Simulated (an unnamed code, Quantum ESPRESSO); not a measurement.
# Quantum ESPRESSO and the unnamed code on the carriers of Mg2SO (invented, alpha-NaFeO2 type), part 4 of 5

Aim: do two plane-wave programs agree on the gap, masses and deformation potentials of Mg2SO (invented, alpha-NaFeO2 type)?

Quantum ESPRESSO 7.5 and the unnamed code; DFT PBE, scalar-relativistic, plane waves, GBRV ultrasoft pseudopotentials (the session's first sound run).

So far, hole density-of-states mass at 300 K (m_e): step 5 (transport from the interpolated bands, Quantum ESPRESSO) 3.05.

## Step 7: Zone-centre phonons and dielectric response, Quantum ESPRESSO

Polar scattering is set by the two dielectric constants and the longitudinal optical modes, which linear response at the zone centre gives.

This step: DFT PBE, scalar-relativistic, plane waves, GBRV ultrasoft pseudopotentials (Quantum ESPRESSO 7.5).

ph.in

```
phonons
&inputph
   prefix = 'x'
   outdir = './tmp'
   fildyn = 'g.dyn'
   tr2_ph = 1.0d-16
   epsil = .true.
/
0.000000000 0.000000000 0.000000000
```

scf.in

```
&control
   calculation = 'scf'
   prefix = 'x'
   outdir = './tmp'
   pseudo_dir = './pseudo'
   tprnfor = .true.
   tstress = .true.
/
&system
   ibrav = 0
   nat = 4
   ntyp = 3
   ecutwfc = 45.0
   ecutrho = 270.0
   occupations = 'fixed'
   nbnd = 18
/
&electrons
   conv_thr = 1.0d-12
   mixing_beta = 0.7
   electron_maxstep = 100
/
ATOMIC_SPECIES
 O      15.9990  O.upf
 S      32.0600  S.upf
 Mg     24.3050  Mg.upf
CELL_PARAMETERS angstrom
     1.682589007    0.971443216    5.545207388
    -1.682589007    0.971443216    5.545207388
     0.000000000   -1.942886432    5.545207388
ATOMIC_POSITIONS crystal
 O      0.000000000   0.000000000   0.000000000
 S      0.500000000   0.500000000   0.500000000
 Mg     0.261461713   0.261461713   0.261461713
 Mg     0.738538287   0.738538287   0.738538287
K_POINTS automatic
 9 9 9 0 0 0
```

On the command line:

```bash
$ OMP_NUM_THREADS=1 mpirun -n 4 ph.x -nk 4 -in ph.in > ph.out
```

Log:

```text
[banner, memory and clock lines left out]
Program PHONON v.7.5

     ./tmp/x.save/

     IMPORTANT: XC functional enforced from input :
     Exchange-correlation= PBE
                           (   1   4   3   4   0   0   0)
     Any further DFT definition will be discarded
     Please, verify this is what you really want

     G-vector sticks info

     Check: negative core charge=   -0.000002
     Reading collected, re-writing distributed wavefunctions in ./tmp/

     Number and degeneracy of irreps per q-point
       N         xq(1)         xq(2)         xq(3)   N irreps
       1   0.000000000   0.000000000   0.000000000       8
        1   2   1   1   1   2   2   2

     Calculation of q =    0.0000000   0.0000000   0.0000000

     phonons

     bravais-lattice index     =            0
     lattice parameter (alat)  =      11.1035  a.u.
     unit-cell volume          =     366.9958 (a.u.)^3
     number of atoms/cell      =            4
     number of atomic types    =            3
     kinetic-energy cut-off    =      45.0000  Ry
     charge density cut-off    =     270.0000  Ry
     convergence threshold     =      1.0E-16
     beta                      =       0.7000
     number of iterations used =            4
     Exchange-correlation= PBE
                           (   1   4   3   4   0   0   0)

     celldm(1)=   11.10351  celldm(2)=    0.00000  celldm(3)=    0.00000
     celldm(4)=    0.00000  celldm(5)=    0.00000  celldm(6)=    0.00000

     crystal axes: (cart. coord. in units of alat)
               a(1) = (  0.2864  0.1653  0.9437 )
               a(2) = ( -0.2864  0.1653  0.9437 )
               a(3) = (  0.0000 -0.3307  0.9437 )

     reciprocal axes: (cart. coord. in units 2 pi/alat)
               b(1) = (  1.7460  1.0081  0.3532 )
               b(2) = ( -1.7460  1.0081  0.3532 )
               b(3) = (  0.0000 -2.0161  0.3532 )

     Atoms inside the unit cell:

     Cartesian axes

     site n.  atom      mass           positions (alat units)
        1  O      15.9990   tau(    1) = (    0.00000    0.00000    0.00000  )
        2  S      32.0600   tau(    2) = (    0.00000    0.00000    1.41562  )
        3  Mg     24.3050   tau(    3) = (   -0.00000    0.00000    0.74026  )
        4  Mg     24.3050   tau(    4) = (   -0.00000   -0.00000    2.09098  )

     Computing dynamical matrix for
                    q = (   0.0000000   0.0000000   0.0000000 )

     13 Sym.Ops. (with q -> -q+G )

     G cutoff =  843.1882  (  27511 G-vectors)     FFT grid: ( 60, 60, 60)
     G cutoff =  562.1255  (  14985 G-vectors)  smooth grid: ( 48, 48, 48)
     number of k points=    85
                       cart. coord. in units 2pi/alat
        k(    1) = (   0.0000000   0.0000000   0.0000000), wk =   0.0027435
        k(    2) = (   0.0000000  -0.2240166   0.0392446), wk =   0.0164609
        k(    3) = (   0.0000000  -0.4480332   0.0784892), wk =   0.0164609
        k(    4) = (   0.0000000  -0.6720498   0.1177338), wk =   0.0164609
        k(    5) = (   0.0000000  -0.8960664   0.1569784), wk =   0.0164609
        k(    6) = (  -0.1940041  -0.1120083   0.0784892), wk =   0.0164609
        k(    7) = (  -0.1940041  -0.3360249   0.1177338), wk =   0.0329218
        k(    8) = (  -0.1940041  -0.5600415   0.1569784), wk =   0.0329218
        k(    9) = (  -0.1940041  -0.7840581   0.1962230), wk =   0.0329218
        k(   10) = (  -0.1940041   1.0080747  -0.1177338), wk =   0.0329218
        k(   11) = (  -0.1940041   0.7840581  -0.0784892), wk =   0.0329218
        k(   12) = (  -0.1940041   0.5600415  -0.0392446), wk =   0.0329218
        k(   13) = (  -0.1940041   0.3360249  -0.0000000), wk =   0.0164609
        k(   14) = (  -0.3880081  -0.2240166   0.1569784), wk =   0.0164609
        k(   15) = (  -0.3880081  -0.4480332   0.1962230), wk =   0.0329218
        k(   16) = (  -0.3880081  -0.6720498   0.2354676), wk =   0.0329218
[...]
k(   78) = (   0.0000000   1.5681162   0.0784892), wk =   0.0164609
        k(   79) = (   0.0000000   1.3440996   0.1177338), wk =   0.0164609
        k(   80) = (  -0.1940041  -0.1120083   0.4316905), wk =   0.0164609
        k(   81) = (  -0.1940041   1.6801245   0.1177338), wk =   0.0329218
        k(   82) = (  -0.1940041   1.4561079   0.1569784), wk =   0.0329218
        k(   83) = (   1.3580285   0.7840581  -0.1962230), wk =   0.0164609
        k(   84) = (   0.0000000  -0.0000000   0.4709351), wk =   0.0054870
        k(   85) = (   0.0000000   1.7921328   0.1569784), wk =   0.0164609

     PseudoPot. # 1 for O  read from file:
     ./pseudo/O.upf
     Pseudo is Ultrasoft + core correction, Zval =  6.0
     Using radial grid of  737 points,  5 beta functions with:
                l(1) =   0
                l(2) =   0
                l(3) =   1
                l(4) =   1
                l(5) =   2
     Q(r) pseudized with  8 coefficients,  rinner =    0.900   0.900   0.900
                                                       0.900   0.900

     PseudoPot. # 2 for S  read from file:
     ./pseudo/S.upf
     Pseudo is Ultrasoft + core correction, Zval =  6.0
     Using radial grid of  907 points,  6 beta functions with:
                l(1) =   0
                l(2) =   0
                l(3) =   1
                l(4) =   1
                l(5) =   2
                l(6) =   2
     Q(r) pseudized with  8 coefficients,  rinner =    1.300   1.300   1.300
                                                       1.300   1.300

     PseudoPot. # 3 for Mg read from file:
     ./pseudo/Mg.upf
     Pseudo is Ultrasoft, Zval = 10.0
     Using radial grid of  821 points,  7 beta functions with:
                l(1) =   0
                l(2) =   0
                l(3) =   0
                l(4) =   1
                l(5) =   1
                l(6) =   2
                l(7) =   2
     Q(r) pseudized with  8 coefficients,  rinner =    1.200   1.200   1.200
                                                       1.200   1.200

     Mode symmetry, D_3d (-3m)  point group:

     Electric field:
     Dielectric constant
     Born effective charges as d Force / d E

     Atomic displacements:
     There are    8 irreducible representations

     Representation     1      1 modes -  To be done

     Representation     2      2 modes -  To be done

     Representation     3      1 modes -  To be done

     Representation     4      1 modes -  To be done

     Representation     5      1 modes -  To be done

     Representation     6      2 modes -  To be done

     Representation     7      2 modes -  To be done

     Representation     8      2 modes -  To be done

     Alpha used in Ewald sum =   2.5000

     Electric Fields Calculation

[...]
Ez  (       -0.00000       -0.00000        2.24969 )
           atom    4  Mg    Mean Z*:        2.17297
      Ex  (        2.13461        0.00000        0.00000 )
      Ey  (        0.00000        2.13461       -0.00000 )
      Ez  (       -0.00000       -0.00000        2.24969 )

          Effective charges Sum: Mean:       -0.00727
             -0.00993        0.00000       -0.00000
              0.00000       -0.00993       -0.00000
             -0.00000        0.00000       -0.00194

          Effective charges (d Force / dE) in cartesian axis with asr applied:
           atom    1  O     Mean Z*:       -2.35031
      E*x (       -2.24988        0.00000       -0.00000 )
      E*y (       -0.00000       -2.24988        0.00000 )
      E*z (        0.00000        0.00000       -2.55118 )
           atom    2  S     Mean Z*:       -1.99926
      E*x (       -2.02431       -0.00000        0.00000 )
      E*y (       -0.00000       -2.02431       -0.00000 )
      E*z (       -0.00000        0.00000       -1.94916 )
           atom    3  Mg    Mean Z*:        2.17479
      E*x (        2.13709        0.00000       -0.00000 )
      E*y (       -0.00000        2.13709        0.00000 )
      E*z (       -0.00000       -0.00000        2.25017 )
           atom    4  Mg    Mean Z*:        2.17479
      E*x (        2.13709        0.00000        0.00000 )
      E*y (        0.00000        2.13709       -0.00000 )
      E*z (        0.00000       -0.00000        2.25017 )

     Representation #   1 mode #   1

     Self-consistent Calculation

      thresh= 1.000E-02 alpha_mix =  0.700 |ddv_scf|^2 =  1.609E-05

      thresh= 4.011E-04 alpha_mix =  0.700 |ddv_scf|^2 =  3.270E-06

      thresh= 1.808E-04 alpha_mix =  0.700 |ddv_scf|^2 =  1.042E-06

      thresh= 1.021E-04 alpha_mix =  0.700 |ddv_scf|^2 =  5.140E-08

      thresh= 2.267E-05 alpha_mix =  0.700 |ddv_scf|^2 =  1.102E-09

      thresh= 3.320E-06 alpha_mix =  0.700 |ddv_scf|^2 =  1.071E-11

      thresh= 3.272E-07 alpha_mix =  0.700 |ddv_scf|^2 =  7.890E-14

      thresh= 2.809E-08 alpha_mix =  0.700 |ddv_scf|^2 =  1.286E-14

[...]
End of self-consistent calculation

     Convergence has been achieved

     Representation #   2 modes #   2   3

     Self-consistent Calculation

[...]
End of self-consistent calculation

     Convergence has been achieved

     Representation #   3 mode #   4

     Self-consistent Calculation

[...]
End of self-consistent calculation

     Convergence has been achieved

     Representation #   4 mode #   5

     Self-consistent Calculation

[...]
End of self-consistent calculation

     Convergence has been achieved

     Representation #   5 mode #   6

     Self-consistent Calculation

[...]
End of self-consistent calculation

     Convergence has been achieved

     Representation #   6 modes #   7   8

     Self-consistent Calculation

[...]
End of self-consistent calculation

     Convergence has been achieved

     Representation #   7 modes #   9  10

     Self-consistent Calculation

[...]
thresh= 3.907E-09 alpha_mix =  0.700 |ddv_scf|^2 =  2.901E-17

     End of self-consistent calculation

     Convergence has been achieved

     Representation #   8 modes #  11  12

     Self-consistent Calculation

      thresh= 1.000E-02 alpha_mix =  0.700 |ddv_scf|^2 =  2.492E-07

      thresh= 4.992E-05 alpha_mix =  0.700 |ddv_scf|^2 =  1.490E-09

      thresh= 3.860E-06 alpha_mix =  0.700 |ddv_scf|^2 =  7.320E-12

      thresh= 2.706E-07 alpha_mix =  0.700 |ddv_scf|^2 =  6.940E-13

      thresh= 8.331E-08 alpha_mix =  0.700 |ddv_scf|^2 =  9.979E-15

      thresh= 9.990E-09 alpha_mix =  0.700 |ddv_scf|^2 =  1.878E-16

      thresh= 1.370E-09 alpha_mix =  0.700 |ddv_scf|^2 =  6.104E-18

     End of self-consistent calculation

     Convergence has been achieved

     Number of q in the star =    1
     List of q in the star:
          1   0.000000000   0.000000000   0.000000000

          Dielectric constant in cartesian axis

          (       4.779146747       0.000000000      -0.000000000 )
          (       0.000000000       4.779146748      -0.000000000 )
          (      -0.000000000      -0.000000000       4.601549089 )

          Effective charges (d Force / dE) in cartesian axis without acoustic sum rule applied (asr)

           atom    1  O     Mean Z*:       -2.35213
      Ex  (       -2.25236        0.00000       -0.00000 )
      Ey  (        0.00000       -2.25236        0.00000 )
      Ez  (       -0.00000       -0.00000       -2.55166 )
           atom    2  S     Mean Z*:       -2.00108
      Ex  (       -2.02680        0.00000       -0.00000 )
      Ey  (        0.00000       -2.02680       -0.00000 )
      Ez  (       -0.00000        0.00000       -1.94965 )
           atom    3  Mg    Mean Z*:        2.17297
      Ex  (        2.13461        0.00000       -0.00000 )
      Ey  (       -0.00000        2.13461        0.00000 )
      Ez  (       -0.00000       -0.00000        2.24969 )
           atom    4  Mg    Mean Z*:        2.17297
      Ex  (        2.13461        0.00000        0.00000 )
      Ey  (        0.00000        2.13461       -0.00000 )
      Ez  (       -0.00000       -0.00000        2.24969 )

          Effective charges Sum: Mean:       -0.00727
             -0.00993        0.00000       -0.00000
              0.00000       -0.00993       -0.00000
             -0.00000        0.00000       -0.00194

          Effective charges (d Force / dE) in cartesian axis with asr applied:
           atom    1  O     Mean Z*:       -2.35031
      E*x (       -2.24988        0.00000       -0.00000 )
      E*y (       -0.00000       -2.24988        0.00000 )
      E*z (        0.00000        0.00000       -2.55118 )
           atom    2  S     Mean Z*:       -1.99926
      E*x (       -2.02431       -0.00000        0.00000 )
      E*y (       -0.00000       -2.02431       -0.00000 )
      E*z (       -0.00000        0.00000       -1.94916 )
           atom    3  Mg    Mean Z*:        2.17479
      E*x (        2.13709        0.00000       -0.00000 )
      E*y (       -0.00000        2.13709        0.00000 )
      E*z (       -0.00000       -0.00000        2.25017 )
           atom    4  Mg    Mean Z*:        2.17479
      E*x (        2.13709        0.00000        0.00000 )
      E*y (        0.00000        2.13709       -0.00000 )
      E*z (        0.00000       -0.00000        2.25017 )

     Diagonalizing the dynamical matrix

     q = (    0.000000000   0.000000000   0.000000000 )

 **************************************************************************
     freq (    1) =      -0.243137 [THz] =      -8.110189 [cm-1]
     freq (    2) =      -0.243137 [THz] =      -8.110189 [cm-1]
     freq (    3) =      -0.156455 [THz] =      -5.218787 [cm-1]
     freq (    4) =       4.962569 [THz] =     165.533472 [cm-1]
     freq (    5) =       4.962569 [THz] =     165.533472 [cm-1]
     freq (    6) =       6.204460 [THz] =     206.958496 [cm-1]
     freq (    7) =       6.204460 [THz] =     206.958496 [cm-1]
     freq (    8) =       7.939138 [THz] =     264.821124 [cm-1]
     freq (    9) =       7.939138 [THz] =     264.821124 [cm-1]
     freq (   10) =       8.183802 [THz] =     272.982251 [cm-1]
     freq (   11) =      11.663780 [THz] =     389.061809 [cm-1]
     freq (   12) =      12.679531 [THz] =     422.943621 [cm-1]
 **************************************************************************

     Mode symmetry, D_3d (-3m)  point group:

     freq (   1-   2) =         -8.1  [cm-1]   --> E_u  L_3'       I
     freq (   3-   3) =         -5.2  [cm-1]   --> A_2u L_2'       I
     freq (   4-   5) =        165.5  [cm-1]   --> E_u  L_3'       I
     freq (   6-   7) =        207.0  [cm-1]   --> E_g  L_3        R
     freq (   8-   9) =        264.8  [cm-1]   --> E_u  L_3'       I
     freq (  10-  10) =        273.0  [cm-1]   --> A_2u L_2'       I
     freq (  11-  11) =        389.1  [cm-1]   --> A_2u L_2'       I
     freq (  12-  12) =        422.9  [cm-1]   --> A_1g L_1        R
```

ε∞:

```
4.78 0.00 0.00
0.00 4.78 0.00
0.00 0.00 4.60
```

Born charge (rows field, columns displacement), before the sum rule (e), principal values of the symmetric part by kind of site:

| atom | atoms with these values | low | middle | high | mean |
| --- | --- | --- | --- | --- | --- |
| O1 | 1 | -2.55 | -2.25 | -2.25 | -2.35 |
| S2 | 1 | -2.03 | -2.03 | -1.95 | -2.00 |
| Mg3 | 2 | 2.13 | 2.13 | 2.25 | 2.17 |

In full for Mg3:

```
2.13 0.00 0.00
0.00 2.13 0.00
0.00 0.00 2.25
```

Normalised displacements of the dynamical-matrix file; no sum rule. Modes at Γ, with each element's share of the kinetic energy (negative means imaginary):

| mode | frequency (cm⁻¹) | symmetry | O % | S % | Mg % |
| --- | --- | --- | --- | --- | --- |
| 1 | -8.1 | E_u L_3' I | 17 | 33 | 50 |
| 2 | -8.1 | E_u L_3' I | 17 | 33 | 50 |
| 3 | -5.2 | A_2u L_2' I | 17 | 33 | 50 |
| 4 | 165.5 | E_u L_3' I | 83 | 6 | 11 |
| 5 | 165.5 | E_u L_3' I | 83 | 6 | 11 |
| 6 | 207.0 | E_g L_3 R | 0 | 0 | 100 |
| 7 | 207.0 | E_g L_3 R | 0 | 0 | 100 |
| 8 | 264.8 | E_u L_3' I | 0 | 61 | 39 |
| 9 | 264.8 | E_u L_3' I | 0 | 61 | 39 |
| 10 | 273.0 | A_2u L_2' I | 28 | 23 | 49 |
| 11 | 389.1 | A_2u L_2' I | 55 | 43 | 1 |
| 12 | 422.9 | A_1g L_1 R | 0 | 0 | 100 |

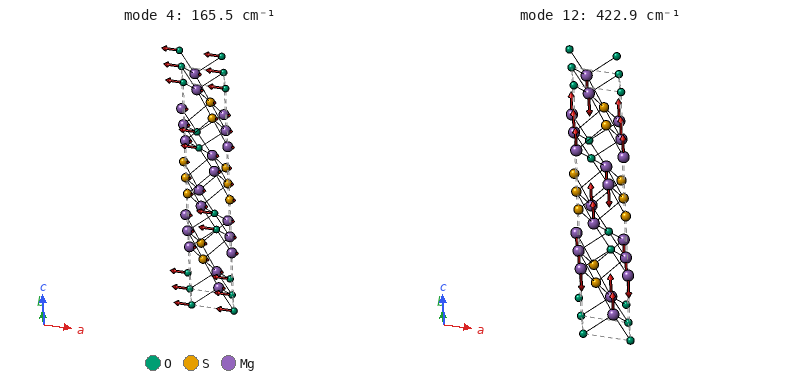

Displacement patterns of modes 4 and 12 at Γ; arrows are exaggerated. Bonds to atoms that aren't drawn are left out. 1×2×1 conventional cells are drawn. Some periodic images of atoms are drawn too.

(Part 4 of 5 ends here.)

[Launcher and loader lines and one remark on files are left out of these logs.]

[Logs are printed without paths, hosts, clocks, repeated set-up lines and the standing remarks that a program may print on its own settings, such as how far it seeks lower states.]

[Hosts, paths, dates, database ids (printed as entryN), source tags and the programs' standing remarks are cut or masked in the printed files.]
